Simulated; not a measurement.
**A two-dimensional sheet of Nb₂N of the M2X type: a line through a two-coordinate scan**

Aim: follow the energy of a two-dimensional sheet of Nb₂N of the M2X type (3 atoms in the cell) along one coordinate, thickness: height of Nb1 above Nb2, all heights scaled alike, with the other held at lattice constant a of the sheet (both vectors scaled alike) = 2.990 Å.

Program: an electronic-structure code. Level of theory: DFT PBE+D3(BJ), scalar-relativistic, plane waves, PAW. These are calculated values, not measurements.

17 further runs of the same task are left out: 17 set aside as unsound or not needed.

### Step 1. The starting structure

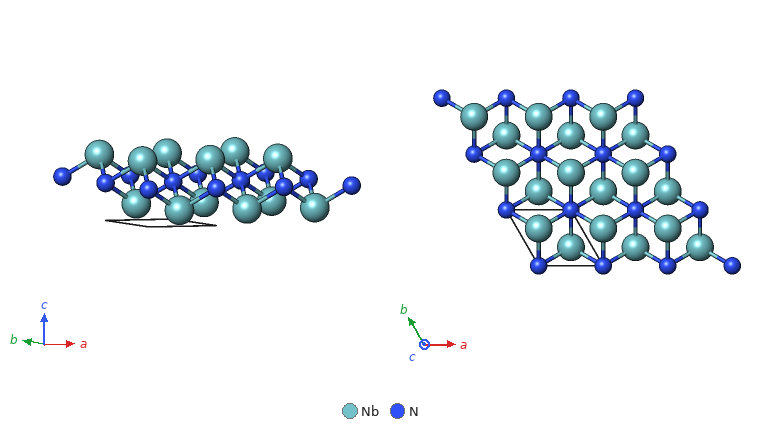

Start, viewed from the side (left, normal up) and from above (right); niobium teal, nitrogen blue; 3×3 surface cells (two deep in side views), with atoms on the cell's edges repeated; the outline under the slab is one cell, and the vacuum is left out.

As a file:

```xyz
3
Lattice="2.9900 0.0000 0.0000 -1.4950 2.5894 0.0000 0.0000 0.0000 30.0000" Properties=species:S:1:pos:R:3 pbc="T T T"
Nb    0.0000    1.7263   16.0440
Nb    1.4950    0.8631   13.9560
N     0.0000    0.0000   15.0000
```

This is the geometry of the first run shown, built on a cell relaxed beforehand with the same method.

### Step 2. What is varied

Atoms count from 1 in the order of the input.

The lattice constant and the thickness of a sheet are varied, nothing relaxed.

The axes are (1) lattice constant a of the sheet (both vectors scaled alike): 7 values from 2.928 to 3.302 Å; (2) thickness: height of Nb1 above Nb2, all heights scaled alike: 7 values from 2.088 to 2.441 Å.

Nothing else is relaxed. Points are written as (first, second).

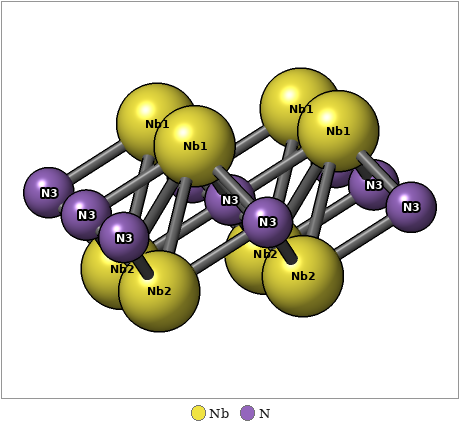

The geometry at (2.990 Å, 2.088 Å).

### Step 3. Point (2.990 Å, 2.088 Å)

The sheet is isolated along c: the input cuts the Coulomb interaction between periodic copies.

input.yaml reads:

```yaml
crystal:
  lattice:
    - [2.99, 0.0, 0.0]
    - [-1.495, 2.5894159573, 0.0]
    - [0.0, 0.0, 30.0]
  atoms:
    - { symbol: Nb, position: [0.3333333333, 0.6666666667, 0.5348] }
    - { symbol: Nb, position: [0.6666666667, 0.3333333333, 0.4652] }
    - { symbol: "N", position: [0.0, 0.0, 0.5] }
  periodic: [true, true, false]
basis:
  ecutwfc: 420
kpoints:
  mp_grid: { grid: [15, 15, 1] }
hamiltonian:
  xc: pbe
  pseudopotentials: { kind: paw, paw: { folder: soft_1 } }
  dispersion: d3bj
scf:
  occupations: { method: gaussian, width: 0.1 }
output:
  forces: true
  stress: true
  eigenvalues: true
```

Started as:

```sh
dft run input.yaml --threads 1 --pin off --max-ram 3072MiB --backend cpu --events-out ev --progress --plain --runs-dir out
```

Output (excerpt; [...] marks lines left out):

```text
Warning: RAYON_NUM_THREADS=1 ignored (pool sized by the plan → 1); use --threads N
[...]
Pseudopotentials: kind: paw
Pseudopotential: Nb, paw, valence charge 13, recommended cutoff 420 eV (normal), <dir>
Pseudopotential: N, paw, valence charge 5, recommended cutoff 420 eV (normal), <dir>
Functional definition: PBE
[...]
Crystal: 3 atoms, lattice volume = 232.271 Å³
Basis set: ecut = 420 eV, 4409 PW (Γ), exchange–correlation on 40×40×432 points (8 copies of the dense FFT grid, shifted against one another)
Bands: 20, of which v1, the nominal top of the filled ones, is band 16 counted from 1 (15 counted from 0)
Symmetry: 12 space group operations
Space group: P-3m1 (ITA 164), of the structure as read, at distance tolerance 6.1e-5 Å
k-points: 27 of 225
[...]
SCF iter   1: F=—  HF=-9493.414556 eV  |F-HF|=—  |Δ(HF+E_count)|=         —  Δρ=7.15e-2  dr2=2.21e1  ethr=3.10e-3  ⟨swp⟩=12.8  Hψ=4703  notcnv=0
[...]
SCF iter   9: F=-9488.484792 eV  HF=-9488.484792 eV  |F-HF|=1.25e-8  |Δ(HF+E_count)|=   1.98e-7  Δρ=2.06e-6  dr2=7.71e-9  ethr=3.23e-10  ⟨swp⟩=17.0  Hψ=4408  notcnv=0
[...]
SCF converged after 9 iterations
Free energy (F): -9488.484792 eV
[...]
E sigma→0 (E₀):  -9488.480995 eV
Entropy (-TS):   -0.007594 eV (-2.531 meV/atom)
Fermi energy:    -4.667891 eV
[...]
--- Forces (eV/Å), atoms counted from 1 ---
  atom   1  Nb     0.00000000     0.00000000     4.45440957
  atom   2  Nb     0.00000000    -0.00000000    -4.45440957
  atom   3  N      0.00000000     0.00000000     0.00000000
[...]
--- 2D stress c σ (N/m, compression-positive) ---
       24.323799       0.000000       0.000000
        0.000000      24.323799       0.000000
        0.000000       0.000000       0.000000
  P = ½ c Tr σ = 24.3238 N/m
--- Band table (eV; the first three rows and the last of 27) ---
  k-point 0: bands = ["-60.0899", "-59.7433", "-37.1070", "-35.6956", "-35.6956", "-35.5489", "-35.4816", "-35.4816", "-21.4726", "-13.3662", "-12.2781", "-12.2781", "-6.1687", "-5.9426", "-5.9426", "-5.4292", "-5.1527", "-3.3707", "-3.3707", "-2.9077"]
[...]
```

It took 7.2 s on 1 thread of Arm Neoverse V2, shared host; peak memory 0.44 GiB.

This gives work function 4.67 eV.

### Step 4. The run at (2.990 Å, 2.206 Å)

input.yaml, as its differences from that of step 3:

```diff
@@ -6,4 +6,4 @@
   atoms:
-    - { symbol: Nb, position: [0.3333333333, 0.6666666667, 0.5348] }
-    - { symbol: Nb, position: [0.6666666667, 0.3333333333, 0.4652] }
+    - { symbol: Nb, position: [0.3333333333, 0.6666666667, 0.5367666667] }
+    - { symbol: Nb, position: [0.6666666667, 0.3333333333, 0.4632333333] }
     - { symbol: "N", position: [0.0, 0.0, 0.5] }
```

Started as:

```sh
dft run input.yaml --threads 1 --pin off --max-ram 3072MiB --backend cpu --events-out ev --progress --plain --runs-dir out
```

Output (excerpt; [...] marks lines left out):

```text
Warning: RAYON_NUM_THREADS=1 ignored (pool sized by the plan → 1); use --threads N
[...]
[... 4 set-up lines as earlier in the session ...]
[...]
Crystal: 3 atoms, lattice volume = 232.271 Å³
Basis set: ecut = 420 eV, 4409 PW (Γ), exchange–correlation on 40×40×432 points (8 copies of the dense FFT grid, shifted against one another)
Bands: 20, of which v1, the nominal top of the filled ones, is band 16 counted from 1 (15 counted from 0)
[... 2 set-up lines as earlier in the session ...]
k-points: 27 of 225
[...]
SCF iter   1: F=—  HF=-9493.565804 eV  |F-HF|=—  |Δ(HF+E_count)|=         —  Δρ=7.08e-2  dr2=2.13e1  ethr=3.10e-3  ⟨swp⟩=12.4  Hψ=4562  notcnv=0
[...]
SCF iter   9: F=-9488.883811 eV  HF=-9488.883811 eV  |F-HF|=9.74e-9  |Δ(HF+E_count)|=   1.62e-7  Δρ=2.70e-6  dr2=1.68e-8  ethr=3.23e-10  ⟨swp⟩=15.4  Hψ=4232  notcnv=0
[...]
SCF converged after 9 iterations
Free energy (F): -9488.883811 eV
[...]
E sigma→0 (E₀):  -9488.879870 eV
Entropy (-TS):   -0.007883 eV (-2.628 meV/atom)
Fermi energy:    -4.700269 eV
[...]
--- Forces (eV/Å), atoms counted from 1 ---
  atom   1  Nb    -0.00000000     0.00000000     2.34302866
  atom   2  Nb     0.00000000    -0.00000000    -2.34302866
  atom   3  N      0.00000000     0.00000000     0.00000000
[...]
--- 2D stress c σ (N/m, compression-positive) ---
       18.424441       0.000000       0.000000
        0.000000      18.424441       0.000000
        0.000000       0.000000       0.000000
  P = ½ c Tr σ = 18.4244 N/m
--- Band table (eV; the first three rows and the last of 27) ---
  k-point 0: bands = ["-60.1680", "-59.9263", "-37.0813", "-35.7980", "-35.7505", "-35.7505", "-35.6069", "-35.6069", "-21.4644", "-13.1356", "-11.8089", "-11.8089", "-6.3743", "-5.7113", "-5.7113", "-5.5875", "-5.4494", "-3.5200", "-3.5200", "-3.1135"]
[...]
```

It took 6.9 s on 1 thread of Arm Neoverse V2, shared host; peak memory 0.44 GiB.

From the log: work function 4.70 eV.

### Step 5. The run at (2.990 Å, 2.323 Å)

input.yaml, as its differences from that of step 4:

```diff
@@ -6,4 +6,4 @@
   atoms:
-    - { symbol: Nb, position: [0.3333333333, 0.6666666667, 0.5367666667] }
-    - { symbol: Nb, position: [0.6666666667, 0.3333333333, 0.4632333333] }
+    - { symbol: Nb, position: [0.3333333333, 0.6666666667, 0.5387166667] }
+    - { symbol: Nb, position: [0.6666666667, 0.3333333333, 0.4612833333] }
     - { symbol: "N", position: [0.0, 0.0, 0.5] }
```

Started as:

```sh
dft run input.yaml --threads 1 --pin off --max-ram 3072MiB --backend cpu --events-out ev --progress --plain --runs-dir out
```

Output (excerpt; [...] marks lines left out):

```text
Warning: RAYON_NUM_THREADS=1 ignored (pool sized by the plan → 1); use --threads N
[...]
[... 4 set-up lines as earlier in the session ...]
[...]
Crystal: 3 atoms, lattice volume = 232.271 Å³
Basis set: ecut = 420 eV, 4409 PW (Γ), exchange–correlation on 40×40×432 points (8 copies of the dense FFT grid, shifted against one another)
Bands: 20, of which v1, the nominal top of the filled ones, is band 16 counted from 1 (15 counted from 0)
[... 2 set-up lines as earlier in the session ...]
k-points: 27 of 225
[...]
SCF iter   1: F=—  HF=-9493.569027 eV  |F-HF|=—  |Δ(HF+E_count)|=         —  Δρ=7.08e-2  dr2=2.09e1  ethr=3.10e-3  ⟨swp⟩=11.9  Hψ=4448  notcnv=0
[...]
SCF iter   9: F=-9489.065714 eV  HF=-9489.065714 eV  |F-HF|=2.11e-8  |Δ(HF+E_count)|=   1.03e-6  Δρ=6.86e-6  dr2=8.26e-8  ethr=3.23e-10  ⟨swp⟩=12.2  Hψ=4655  notcnv=0
[...]
SCF converged after 9 iterations
Free energy (F): -9489.065714 eV
[...]
E sigma→0 (E₀):  -9489.056597 eV
Entropy (-TS):   -0.018233 eV (-6.078 meV/atom)
Fermi energy:    -4.739819 eV
[...]
--- Forces (eV/Å), atoms counted from 1 ---
  atom   1  Nb     0.00000000     0.00000000     0.94994621
  atom   2  Nb     0.00000000    -0.00000000    -0.94994621
  atom   3  N     -0.00000000     0.00000000     0.00000000
[...]
--- 2D stress c σ (N/m, compression-positive) ---
       12.924640       0.000000       0.000000
        0.000000      12.924640       0.000000
        0.000000       0.000000       0.000000
  P = ½ c Tr σ = 12.9246 N/m
--- Band table (eV; the first three rows and the last of 27) ---
  k-point 0: bands = ["-60.2380", "-60.0699", "-37.0475", "-36.0046", "-35.7986", "-35.7986", "-35.7024", "-35.7024", "-21.4296", "-12.8901", "-11.3320", "-11.3320", "-6.7063", "-5.7279", "-5.5201", "-5.5201", "-5.4444", "-3.5825", "-3.5825", "-3.3491"]
[...]
```

It took 7.1 s on 1 thread of Arm Neoverse V2, shared host; peak memory 0.44 GiB.

This gives work function 4.74 eV.

### Step 6. Point (2.990 Å, 2.382 Å)

input.yaml, as its differences from that of step 5:

```diff
@@ -6,4 +6,4 @@
   atoms:
-    - { symbol: Nb, position: [0.3333333333, 0.6666666667, 0.5387166667] }
-    - { symbol: Nb, position: [0.6666666667, 0.3333333333, 0.4612833333] }
+    - { symbol: Nb, position: [0.3333333333, 0.6666666667, 0.5397] }
+    - { symbol: Nb, position: [0.6666666667, 0.3333333333, 0.4603] }
     - { symbol: "N", position: [0.0, 0.0, 0.5] }
```

Started as:

```sh
dft run input.yaml --threads 1 --pin off --max-ram 3072MiB --backend cpu --events-out ev --progress --plain --runs-dir out
```

Output (excerpt; [...] marks lines left out):

```text
Warning: RAYON_NUM_THREADS=1 ignored (pool sized by the plan → 1); use --threads N
[...]
[... 4 set-up lines as earlier in the session ...]
[...]
Crystal: 3 atoms, lattice volume = 232.271 Å³
Basis set: ecut = 420 eV, 4409 PW (Γ), exchange–correlation on 40×40×432 points (8 copies of the dense FFT grid, shifted against one another)
Bands: 20, of which v1, the nominal top of the filled ones, is band 16 counted from 1 (15 counted from 0)
[... 2 set-up lines as earlier in the session ...]
k-points: 27 of 225
[...]
SCF iter   1: F=—  HF=-9493.547375 eV  |F-HF|=—  |Δ(HF+E_count)|=         —  Δρ=7.12e-2  dr2=2.07e1  ethr=3.10e-3  ⟨swp⟩=11.8  Hψ=4428  notcnv=0
[...]
SCF iter   9: F=-9489.108023 eV  HF=-9489.108023 eV  |F-HF|=6.89e-8  |Δ(HF+E_count)|=   1.15e-6  Δρ=5.27e-6  dr2=8.47e-8  ethr=3.23e-10  ⟨swp⟩=12.4  Hψ=4476  notcnv=0
[...]
SCF converged after 9 iterations
Free energy (F): -9489.108023 eV
[...]
E sigma→0 (E₀):  -9489.097028 eV
Entropy (-TS):   -0.021990 eV (-7.330 meV/atom)
Fermi energy:    -4.764628 eV
[...]
--- Forces (eV/Å), atoms counted from 1 ---
  atom   1  Nb    -0.00000000     0.00000000     0.48843689
  atom   2  Nb    -0.00000000    -0.00000000    -0.48843689
  atom   3  N     -0.00000000     0.00000000     0.00000000
[...]
--- 2D stress c σ (N/m, compression-positive) ---
       10.087074      -0.000000       0.000000
        0.000000      10.087074       0.000000
        0.000000       0.000000       0.000000
  P = ½ c Tr σ = 10.0871 N/m
--- Band table (eV; the first three rows and the last of 27) ---
  k-point 0: bands = ["-60.2502", "-60.1105", "-37.0102", "-36.0754", "-35.8005", "-35.8005", "-35.7221", "-35.7221", "-21.3877", "-12.7469", "-11.0746", "-11.0746", "-6.8675", "-5.7249", "-5.4236", "-5.4212", "-5.4212", "-3.5695", "-3.5695", "-3.4641"]
[...]
```

It took 7 s on 1 thread of Arm Neoverse V2, shared host; peak memory 0.44 GiB.

From the log: work function 4.76 eV.

### Step 7. The run at (2.990 Å, 2.441 Å)

input.yaml, as its differences from that of step 6:

```diff
@@ -6,4 +6,4 @@
   atoms:
-    - { symbol: Nb, position: [0.3333333333, 0.6666666667, 0.5397] }
-    - { symbol: Nb, position: [0.6666666667, 0.3333333333, 0.4603] }
+    - { symbol: Nb, position: [0.3333333333, 0.6666666667, 0.5406833333] }
+    - { symbol: Nb, position: [0.6666666667, 0.3333333333, 0.4593166667] }
     - { symbol: "N", position: [0.0, 0.0, 0.5] }
@@ -24 +24,5 @@
   eigenvalues: true
+  write_density: true
+  write_potential: true
+  elf: true
+  volumetric_format: npy
```

Started as:

```sh
dft run input.yaml --threads 1 --pin off --max-ram 3072MiB --backend cpu --events-out ev --progress --plain --runs-dir out
```

Output (excerpt; [...] marks lines left out):

```text
Warning: RAYON_NUM_THREADS=1 ignored (pool sized by the plan → 1); use --threads N
[...]
[... 4 set-up lines as earlier in the session ...]
[...]
Crystal: 3 atoms, lattice volume = 232.271 Å³
Basis set: ecut = 420 eV, 4409 PW (Γ), exchange–correlation on 40×40×432 points (8 copies of the dense FFT grid, shifted against one another)
Bands: 20, of which v1, the nominal top of the filled ones, is band 16 counted from 1 (15 counted from 0)
[... 2 set-up lines as earlier in the session ...]
k-points: 27 of 225
[...]
SCF iter   1: F=—  HF=-9493.522081 eV  |F-HF|=—  |Δ(HF+E_count)|=         —  Δρ=7.14e-2  dr2=2.07e1  ethr=3.10e-3  ⟨swp⟩=11.9  Hψ=4392  notcnv=0
[...]
SCF iter  10: F=-9489.125240 eV  HF=-9489.125240 eV  |F-HF|=2.53e-8  |Δ(HF+E_count)|=   1.18e-7  Δρ=1.27e-6  dr2=4.55e-9  ethr=3.23e-10  ⟨swp⟩=22.1  Hψ=6880  notcnv=0
[...]
WARN: The input density's exchange-correlation potential varies sharply where the density is thin. Do not read a vacuum level from v_tot or v_xc, or from such a field of the output density. On a cell that repeats whose density bears no net charge and no dipole along the vacuum's axis use [...]
SCF converged after 10 iterations
Free energy (F): -9489.125240 eV
[...]
E sigma→0 (E₀):  -9489.112179 eV
Entropy (-TS):   -0.026122 eV (-8.707 meV/atom)
Fermi energy:    -4.810936 eV
[...]
--- Forces (eV/Å), atoms counted from 1 ---
  atom   1  Nb     0.00000000     0.00000000     0.12117950
  atom   2  Nb    -0.00000000    -0.00000000    -0.12117950
  atom   3  N      0.00000000    -0.00000000     0.00000000
[...]
--- 2D stress c σ (N/m, compression-positive) ---
        7.301659      -0.000000       0.000000
        0.000000       7.301659       0.000000
        0.000000       0.000000       0.000000
  P = ½ c Tr σ = 7.3017 N/m
--- Band table (eV; the first three rows and the last of 27) ---
  k-point 0: bands = ["-60.2753", "-60.1594", "-36.9858", "-36.1510", "-35.8163", "-35.8163", "-35.7525", "-35.7525", "-21.3483", "-12.6160", "-10.8264", "-10.8264", "-7.0337", "-5.7155", "-5.4115", "-5.3475", "-5.3475", "-3.5972", "-3.5549", "-3.5549"]
[...]
```

It took 9.6 s on 1 thread of Arm Neoverse V2, shared host; peak memory 0.45 GiB.

From the log: work function 4.81 eV.

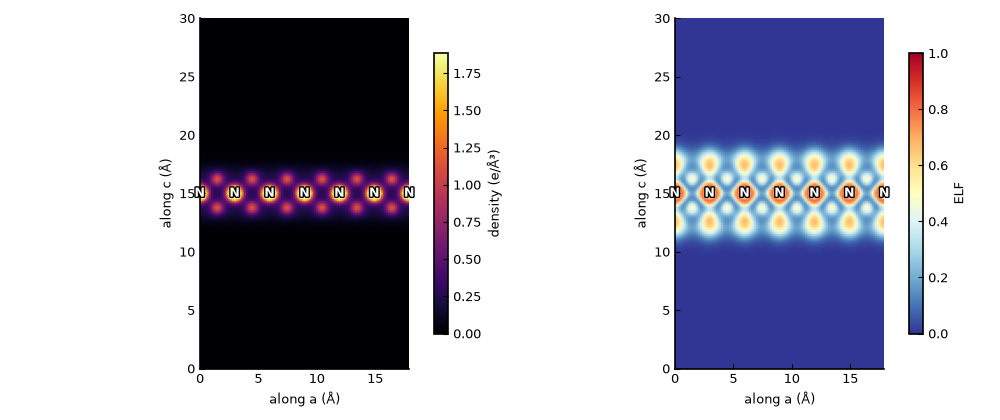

Density (left) and ELF (right) in a lattice plane of the grid's cell (edges 2.99 and 30.00 Å, at 0.000 of the third edge), which holds N. Only atoms in the plane are labelled; the density scale stops at 1.88 e/Å³. Both are smooth fields of the valence electrons: close to the nuclei they are not physical.

The highest ELF values outside the cores: 0.80 in the shell around N, 0.6 Å from N; 0.75 between the atoms, 1.9 Å from Nb; 0.67 outside the outer layer, 2.1 Å from Nb.

### Step 8. The line in numbers

```
thickness: height of Nb1 above Nb2, all heights scaled alike (Å)  step  energy (meV/atom)  slope (meV/atom per Å)  work function of the top face (eV)
                                                           2.088     3                213                   −1485                               4.668
                                                           2.147     –                137                   −1125                               4.679
                                                           2.206     4                 80                    −781                               4.700
                                                           2.264     –                 44                    −503                               4.721
                                                           2.323     5                 20                    −317                               4.740
                                                           2.382     6                  6                    −163                               4.765
                                                           2.441     7                  0                     −40                               4.811
```

Energies count from the lowest point of the line. Rows without a step come from runs not printed here or follow by symmetry. Slopes come from the forces (and the stress, where the cell changes), not from differences of energies.

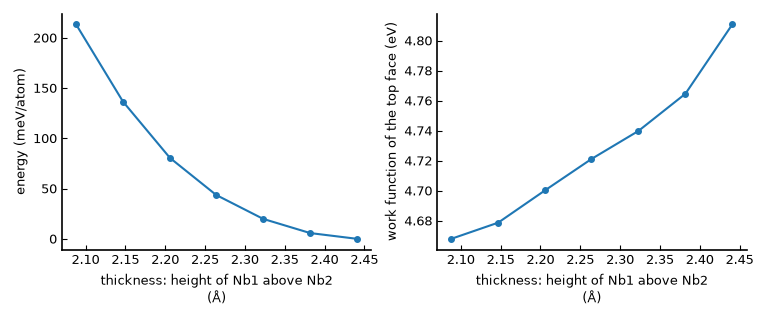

Energy and work function of the top face along the line.

What this shows: The energy is lowest at the end of the line, 2.441 Å, so the minimum along this coordinate may lie outside the range. The highest point computed, at 2.088 Å, lies 213 meV/atom above the lowest. This is one cut through a surface in two coordinates; the map's lowest point lies off it. Spin polarisation is off in the runs that give these values; a magnetic solution could lie lower.
